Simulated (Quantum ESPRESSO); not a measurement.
# MgHgSe2 (invented, CuAu-ordered zincblende type): band edges, effective masses and transport, part 2 of 7

How do electrons and holes move in MgHgSe2 (invented, CuAu-ordered zincblende type)? Find the band edges, their curvature and the transport coefficients against doping.

Quantum ESPRESSO 7.5; DFT PBE, scalar-relativistic, plane waves, GBRV ultrasoft pseudopotentials.

So far, gap on the ground-state mesh (eV): step 2 (a first look on a coarse mesh) 0.740.

**3. Relaxing the structure**

Gaps and masses hang on the geometry, which is therefore relaxed at this level first.

relax.in reads:

```
&CONTROL
  calculation   = 'vc-relax'
  prefix        = 'x'
  outdir        = './tmp'
  pseudo_dir    = './pseudo'
  tprnfor       = .true.
  tstress       = .true.
  forc_conv_thr = 2.0d-05
  etot_conv_thr = 1.0d-07
  nstep         = 40
/
&SYSTEM
  ibrav       = 0
  nat         = 4
  ntyp        = 3
  ecutwfc     = 45.0
  ecutrho     = 270.0
  occupations = 'fixed'
  nbnd        = 19
/
&ELECTRONS
  conv_thr         = 1.0d-11
  mixing_beta      = 0.7
  electron_maxstep = 100
/
&IONS
/
&CELL
  press_conv_thr = 0.1
/
ATOMIC_SPECIES
 Mg     24.3050  Mg.upf
 Hg    200.5920  Hg.upf
 Se     78.9710  Se.upf
CELL_PARAMETERS angstrom
     4.172300000    0.000000000    0.000000000
     0.000000000    4.172300000    0.000000000
     0.000000000    0.000000000    5.900520000
ATOMIC_POSITIONS crystal
 Mg     0.000000000   0.000000000   0.000000000
 Hg     0.500000000   0.500000000   0.500000000
 Se     0.000000000   0.500000000   0.250000000
 Se     0.500000000   0.000000000   0.750000000
K_POINTS automatic
 6 6 4 0 0 0
```

On the command line:

```bash
$ OMP_NUM_THREADS=1 mpirun -n 4 pw.x -nk 4 -in relax.in > relax.out
```

Log:

```text
[banner, memory and clock lines left out]
Program PWSCF v.7.5

     Message from routine setup:
     using ibrav=0 with symmetry is DISCOURAGED, use correct ibrav instead

     G-vector sticks info

     bravais-lattice index     =            0
     lattice parameter (alat)  =       7.8845  a.u.
     unit-cell volume          =     693.1671 (a.u.)^3
     number of atoms/cell      =            4
     number of atomic types    =            3
     number of electrons       =        34.00
     number of Kohn-Sham states=           19
     kinetic-energy cutoff     =      45.0000  Ry
     charge density cutoff     =     270.0000  Ry
     scf convergence threshold =      1.0E-11
     mixing beta               =       0.7000
     number of iterations used =            8  plain     mixing
     energy convergence thresh.=      1.0E-07
     force convergence thresh. =      2.0E-05
     press convergence thresh. =      1.0E-01
     Exchange-correlation= SLA  PW   PBE  PBE
                           (   1   4   3   4   0   0   0)
     nstep                     =           40

     celldm(1)=   7.884504  celldm(2)=   0.000000  celldm(3)=   0.000000
     celldm(4)=   0.000000  celldm(5)=   0.000000  celldm(6)=   0.000000

     crystal axes: (cart. coord. in units of alat)
               a(1) = (   1.000000   0.000000   0.000000 )
               a(2) = (   0.000000   1.000000   0.000000 )
               a(3) = (   0.000000   0.000000   1.414213 )

     reciprocal axes: (cart. coord. in units 2 pi/alat)
               b(1) = (  1.000000  0.000000  0.000000 )
               b(2) = (  0.000000  1.000000  0.000000 )
               b(3) = (  0.000000  0.000000  0.707107 )

     PseudoPot. # 1 for Mg read from file:
     ./pseudo/Mg.upf
     Pseudo is Ultrasoft, Zval = 10.0
     Using radial grid of  821 points,  7 beta functions with:
                l(1) =   0
                l(2) =   0
                l(3) =   0
                l(4) =   1
                l(5) =   1
                l(6) =   2
                l(7) =   2
     Q(r) pseudized with  8 coefficients,  rinner =    1.200   1.200   1.200
                                                       1.200   1.200

     PseudoPot. # 2 for Hg read from file:
     ./pseudo/Hg.upf
     Pseudo is Ultrasoft + core correction, Zval = 12.0
     Using radial grid of  985 points,  6 beta functions with:
                l(1) =   0
                l(2) =   0
                l(3) =   1
                l(4) =   1
                l(5) =   2
                l(6) =   2
     Q(r) pseudized with  8 coefficients,  rinner =    2.000   2.000   2.000
                                                       2.000   2.000

     PseudoPot. # 3 for Se read from file:
     ./pseudo/Se.upf
     Pseudo is Ultrasoft + core correction, Zval =  6.0
     Using radial grid of  877 points,  6 beta functions with:
                l(1) =   0
                l(2) =   0
                l(3) =   1
[...]
Q(r) pseudized with  8 coefficients,  rinner =    1.300   1.300   1.300
                                                       1.300   1.300

     atomic species   valence    mass     pseudopotential
     Mg               10.00    24.30500     Mg( 1.00)
     Hg               12.00   200.59200     Hg( 1.00)
     Se                6.00    78.97100     Se( 1.00)

      8 Sym. Ops. (no inversion) found

   Cartesian axes

     site n.     atom                  positions (alat units)
         1        Mg     tau(   1) = (   0.0000000   0.0000000   0.0000000  )
         2        Hg     tau(   2) = (   0.5000000   0.5000000   0.7071064  )
         3        Se     tau(   3) = (   0.0000000   0.5000000   0.3535532  )
         4        Se     tau(   4) = (   0.5000000   0.0000000   1.0606596  )

     number of k points=    30
                       cart. coord. in units 2pi/alat
        k(    1) = (   0.0000000   0.0000000   0.0000000), wk =   0.0138889
        k(    2) = (   0.0000000   0.0000000   0.1767768), wk =   0.0277778
        k(    3) = (   0.0000000   0.0000000  -0.3535536), wk =   0.0138889
        k(    4) = (   0.0000000   0.1666667   0.0000000), wk =   0.0555556
        k(    5) = (   0.0000000   0.1666667   0.1767768), wk =   0.1111111
        k(    6) = (   0.0000000   0.1666667  -0.3535536), wk =   0.0555556
        k(    7) = (   0.0000000   0.3333333   0.0000000), wk =   0.0555556
        k(    8) = (   0.0000000   0.3333333   0.1767768), wk =   0.1111111
        k(    9) = (   0.0000000   0.3333333  -0.3535536), wk =   0.0555556
        k(   10) = (   0.0000000  -0.5000000   0.0000000), wk =   0.0277778
        k(   11) = (   0.0000000  -0.5000000   0.1767768), wk =   0.0555556
        k(   12) = (   0.0000000  -0.5000000  -0.3535536), wk =   0.0277778
        k(   13) = (   0.1666667   0.1666667   0.0000000), wk =   0.0555556
        k(   14) = (   0.1666667   0.1666667   0.1767768), wk =   0.1111111
        k(   15) = (   0.1666667   0.1666667  -0.3535536), wk =   0.0555556
        k(   16) = (   0.1666667   0.3333333   0.0000000), wk =   0.1111111
[...]
Dense  grid:    51915 G-vectors     FFT dimensions: (  45,  45,  60)

     Smooth grid:    28315 G-vectors     FFT dimensions: (  36,  36,  48)

     Initial potential from superposition of free atoms

     starting charge      33.6996, renormalised to      34.0000
     Starting wfcs are   22 randomized atomic wfcs

     per-process dynamical memory:    57.4 Mb

     Self-consistent Calculation

     iteration #  1     ecut=    45.00 Ry     beta= 0.70
     Davidson diagonalization with overlap
     ethr =  1.00E-02,  avg # of iterations =  3.8

     Threshold (ethr) on eigenvalues was too large:
     Diagonalizing with lowered threshold

     Davidson diagonalization with overlap
     ethr =  9.30E-04,  avg # of iterations =  1.3

     total energy              =    -320.33041534 Ry
     estimated scf accuracy    <       0.34288868 Ry

     iteration #  2     ecut=    45.00 Ry     beta= 0.70
     Davidson diagonalization with overlap
     ethr =  1.01E-03,  avg # of iterations =  4.3

     total energy              =    -320.40940653 Ry
     estimated scf accuracy    <       0.38051564 Ry

     iteration #  3     ecut=    45.00 Ry     beta= 0.70
     Davidson diagonalization with overlap
     ethr =  1.01E-03,  avg # of iterations =  2.0

     total energy              =    -320.49013210 Ry
     estimated scf accuracy    <       0.00368306 Ry

     iteration #  4     ecut=    45.00 Ry     beta= 0.70
     Davidson diagonalization with overlap
     ethr =  1.08E-05,  avg # of iterations =  6.3

[...]
k(   23) = (   0.3189261   0.3189261   0.1725143), wk =   0.1111111
        k(   24) = (   0.3189261   0.3189261  -0.3450286), wk =   0.0555556
        k(   25) = (   0.3189261  -0.4783891   0.0000000), wk =   0.0555556
        k(   26) = (   0.3189261  -0.4783891   0.1725143), wk =   0.1111111
        k(   27) = (   0.3189261  -0.4783891  -0.3450286), wk =   0.0555556
        k(   28) = (  -0.4783891  -0.4783891   0.0000000), wk =   0.0138889
        k(   29) = (  -0.4783891  -0.4783891   0.1725143), wk =   0.0277778
        k(   30) = (  -0.4783891  -0.4783891  -0.3450286), wk =   0.0138889

     Dense  grid:    58203 G-vectors     FFT dimensions: (  45,  45,  60)

     Smooth grid:    31653 G-vectors     FFT dimensions: (  36,  36,  50)

     Initial potential from superposition of free atoms

     starting charge      33.6996, renormalised to      34.0000
     Starting wfcs are   22 randomized atomic wfcs

     per-process dynamical memory:    61.6 Mb

     Self-consistent Calculation

[...]
c_bands:  1 eigenvalues not converged
     c_bands:  1 eigenvalues not converged
[...]
total energy              =    -320.51610473 Ry
[...]
iteration #  7     ecut=    45.00 Ry     beta= 0.70
     Davidson diagonalization with overlap
     ethr =  3.20E-09,  avg # of iterations =  6.3

     total energy              =    -320.51610594 Ry
     estimated scf accuracy    <       0.00000036 Ry

     iteration #  8     ecut=    45.00 Ry     beta= 0.70
     Davidson diagonalization with overlap
     ethr =  1.07E-09,  avg # of iterations =  2.2

     total energy              =    -320.51610607 Ry
     estimated scf accuracy    <       0.00000003 Ry

     iteration #  9     ecut=    45.00 Ry     beta= 0.70
     Davidson diagonalization with overlap
     ethr =  8.33E-11,  avg # of iterations =  4.4

     total energy              =    -320.51610608 Ry
     estimated scf accuracy    <          2.8E-09 Ry

     iteration # 10     ecut=    45.00 Ry     beta= 0.70
     Davidson diagonalization with overlap
     ethr =  8.35E-12,  avg # of iterations =  4.4

     total energy              =    -320.51610608 Ry
     estimated scf accuracy    <          2.1E-10 Ry

     iteration # 11     ecut=    45.00 Ry     beta= 0.70
     Davidson diagonalization with overlap
     ethr =  6.23E-13,  avg # of iterations =  4.4

     total energy              =    -320.51610608 Ry
     estimated scf accuracy    <          1.2E-11 Ry

     iteration # 12     ecut=    45.00 Ry     beta= 0.70
     Davidson diagonalization with overlap
     ethr =  1.00E-13,  avg # of iterations =  3.0

     total energy              =    -320.51610608 Ry
     estimated scf accuracy    <          3.6E-13 Ry

     iteration # 13     ecut=    45.00 Ry     beta= 0.70
     Davidson diagonalization with overlap
     ethr =  1.00E-13,  avg # of iterations =  1.0

     total energy              =    -320.51610608 Ry
     estimated scf accuracy    <          1.2E-13 Ry

     iteration # 14     ecut=    45.00 Ry     beta= 0.70
     Davidson diagonalization with overlap
     ethr =  1.00E-13,  avg # of iterations =  1.0

     End of self-consistent calculation

          k = 0.0000 0.0000 0.0000 (  3945 PWs)   bands (ev):

[...]
k = 0.0000 0.0000 0.1725 (  3984 PWs)   bands (ev):

[...]
k = 0.0000 0.0000-0.3450 (  3968 PWs)   bands (ev):

[...]
k =-0.0000 0.1595 0.0000 (  3957 PWs)   bands (ev):

[...]
k =-0.0000 0.1595 0.1725 (  3961 PWs)   bands (ev):

[...]
k =-0.0000 0.1595-0.3450 (  3958 PWs)   bands (ev):

[...]
k =-0.0000 0.3189 0.0000 (  3936 PWs)   bands (ev):

[...]
k =-0.0000 0.3189 0.1725 (  3952 PWs)   bands (ev):

[...]
k =-0.0000 0.3189-0.3450 (  3954 PWs)   bands (ev):

[...]
k = 0.0000-0.4784 0.0000 (  3954 PWs)   bands (ev):

[...]
k = 0.0000-0.4784 0.1725 (  3944 PWs)   bands (ev):

[...]
k = 0.0000-0.4784-0.3450 (  3952 PWs)   bands (ev):

[...]
k = 0.1595 0.1595 0.0000 (  3955 PWs)   bands (ev):

[...]
k = 0.1595 0.1595 0.1725 (  3954 PWs)   bands (ev):

[...]
k = 0.1595 0.1595-0.3450 (  3970 PWs)   bands (ev):

[...]
k = 0.1595 0.3189 0.0000 (  3945 PWs)   bands (ev):

[...]
k = 0.1595 0.3189 0.1725 (  3945 PWs)   bands (ev):

[...]
k = 0.1595 0.3189-0.3450 (  3958 PWs)   bands (ev):

[...]
k = 0.1595-0.4784 0.0000 (  3960 PWs)   bands (ev):

[...]
k = 0.1595-0.4784 0.1725 (  3948 PWs)   bands (ev):

[...]
k = 0.1595-0.4784-0.3450 (  3960 PWs)   bands (ev):

[...]
k = 0.3189 0.3189 0.0000 (  3970 PWs)   bands (ev):

[...]
k = 0.3189 0.3189 0.1725 (  3961 PWs)   bands (ev):

[...]
3.0758   7.0772   8.5320

          k = 0.3189 0.3189-0.3450 (  3960 PWs)   bands (ev):

[...]
3.2757   7.3634   9.1032

          k = 0.3189-0.4784 0.0000 (  3966 PWs)   bands (ev):

[...]
2.7648   6.8223   7.8282

          k = 0.3189-0.4784 0.1725 (  3954 PWs)   bands (ev):

[...]
2.9372   7.0544   8.3238

          k = 0.3189-0.4784-0.3450 (  3948 PWs)   bands (ev):

   -70.8963 -37.6727 -37.6624 -37.6623  -7.5838  -7.5814  -1.7634  -1.7008
    -1.6569  -1.4471  -1.4403  -0.1640   0.9278   1.9611   2.1190   2.8428
     2.8553   7.6188   9.4522

          k =-0.4784-0.4784 0.0000 (  4016 PWs)   bands (ev):

   -70.8963 -37.6727 -37.6625 -37.6625  -7.5466  -7.5466  -1.7772  -1.6707
    -1.6558  -1.4932  -1.4932  -0.3369   1.0469   2.4532   2.6243   2.6243
     2.7155   6.5278   7.4466

          k =-0.4784-0.4784 0.1725 (  3968 PWs)   bands (ev):

   -70.8963 -37.6727 -37.6624 -37.6624  -7.5465  -7.5465  -1.7576  -1.6798
    -1.6212  -1.4666  -1.4666  -0.2484   1.0171   2.2773   2.4043   2.4368
     2.4368   7.2591   8.1677

          k =-0.4784-0.4784-0.3450 (  3912 PWs)   bands (ev):

   -70.8963 -37.6726 -37.6624 -37.6624  -7.5464  -7.5464  -1.7375  -1.6822
    -1.5941  -1.4389  -1.4389  -0.1347   0.9858   1.8818   2.2675   2.2675
     2.3589   8.0722   9.4324

     highest occupied, lowest unoccupied level (ev):     4.1546    4.6840

!    total energy              =    -320.51610608 Ry
     estimated scf accuracy    <          1.7E-14 Ry

     The total energy is the sum of the following terms:
     one-electron contribution =    -149.48565897 Ry
     hartree contribution      =      87.60456996 Ry
     xc contribution           =    -115.39924609 Ry
     ewald contribution        =    -143.23577098 Ry

     convergence has been achieved in  14 iterations

     Forces acting on atoms (cartesian axes, Ry/au):

     atom    1 type  1   force =     0.00000000    0.00000000    0.00000000
     atom    2 type  2   force =     0.00000000    0.00000000    0.00000000
     atom    3 type  3   force =     0.00000000    0.00000000   -0.00000602
     atom    4 type  3   force =     0.00000000    0.00000000    0.00000602

     Total force =     0.000009     Total SCF correction =     0.000000

     Computing stress (Cartesian axis) and pressure

          total   stress  (Ry/bohr**3)                   (kbar)     P=       -0.07
  -0.00000045   0.00000000   0.00000000           -0.07        0.00        0.00
   0.00000000  -0.00000045   0.00000000            0.00       -0.07        0.00
   0.00000000   0.00000000  -0.00000044            0.00        0.00       -0.07

     XML data file, charge density, pseudopotentials, collected wavefunctions
```

The job ended after 3.4 min (4 MPI ranks of Intel Xeon Platinum 8488C (Sapphire Rapids), shared host; peak memory 0.14 GiB; 13 min of CPU time).

Relaxation path:

| step | energy less that of the first step (eV) | largest force (eV/Å) | volume (Å³) |
| --- | --- | --- | --- |
| 1 | 0.0000 | 1.0379 | 102.72 |
| 2 | -0.1720 | 0.7034 | 106.49 |
| 3 | -0.2832 | 0.3834 | 110.73 |
| 4 | -0.3222 | 0.1244 | 114.69 |
| 5 | -0.3237 | 0.0687 | 115.37 |
| 6 | -0.3241 | 0.0430 | 115.47 |
| 7 | -0.3246 | 0.0067 | 115.38 |
| 8 | -0.3249 | 0.0171 | 115.12 |
| 9 | -0.3250 | 0.0191 | 114.95 |
| 10 | -0.3251 | 0.0149 | 114.81 |
| 11 | -0.3252 | 0.0091 | 114.73 |
| 12 | -0.3254 | 0.0016 | 114.71 |
| 13 | -0.3256 | 0.0044 | 114.81 |
| 14 | -0.3256 | 0.0028 | 114.92 |
| 15 | -0.3256 | 0.0005 | 114.97 |
| 16 | -0.3256 | 0.0000 | 114.98 |
| 17 | -0.3270 | 0.0002 | 114.98 |

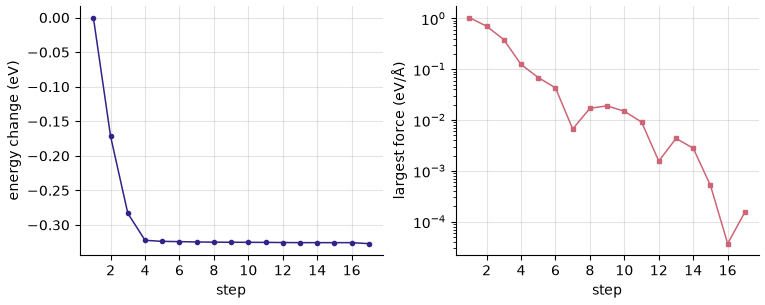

Energy and largest force along the relaxation.

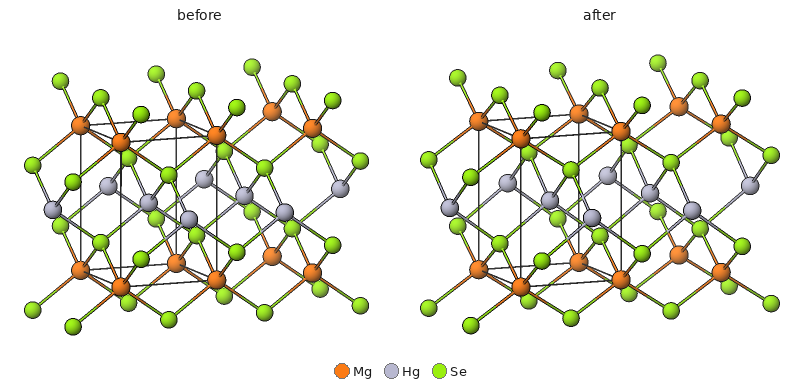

Before and after, at one scale.

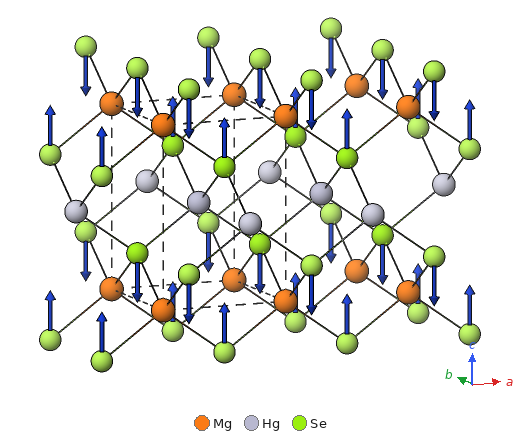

Displacements in the relaxation, exaggerated, measured against the changing cell; the longest in the cell stands for 0.09 Å. 2×1×1 cells are drawn. Some periodic images of atoms are drawn too.

| conventional cell, symmetrised | before | after | change |
| --- | --- | --- | --- |
| a (Å) | 4.172 | 4.361 | +4.5 % |
| b (Å) | 4.172 | 4.361 | +4.5 % |
| c (Å) | 5.901 | 6.046 | +2.5 % |
| volume (Å³/atom) | 25.68 | 28.74 | +11.9 % |

The atoms that moved most (Å, as changes of fractional coordinates times the final cell):

| atom | dx | dy | dz | length |
| --- | --- | --- | --- | --- |
| Se4 | 0.000 | 0.000 | 0.092 | 0.092 |
| Se3 | 0.000 | 0.000 | -0.092 | 0.092 |

Final coordinates:

```xyz
4
Lattice="4.3608 0.0000 0.0000 0.0000 4.3608 0.0000 0.0000 0.0000 6.0463" Properties=species:S:1:pos:R:3 pbc="T T T"
Mg    0.0000    0.0000    0.0000
Hg    2.1804    2.1804    3.0232
Se    0.0000    2.1804    1.4192
Se    2.1804    0.0000    4.6271
```

Numbers from this step:

```yaml
free_energy: -4360.8438 eV
energy_per_atom: -1090.2109 eV
volume_per_atom: 28.74 Å³
pressure: -0.007000 GPa
gap_on_the_ground_state_mesh: 0.5294 eV
```

The relaxation ends with a largest force of 1.5e-4 eV/Å.

[end of part 2 of 7]

[Launcher and loader lines and one remark on files are left out of these logs.]

[Logs are printed without paths, hosts, clocks, repeated set-up lines and the standing remarks that a program may print on its own settings, such as how far it seeks lower states.]

[Hosts, paths, dates, database ids (printed as entryN), source tags and the programs' standing remarks are cut or masked in the printed files.]
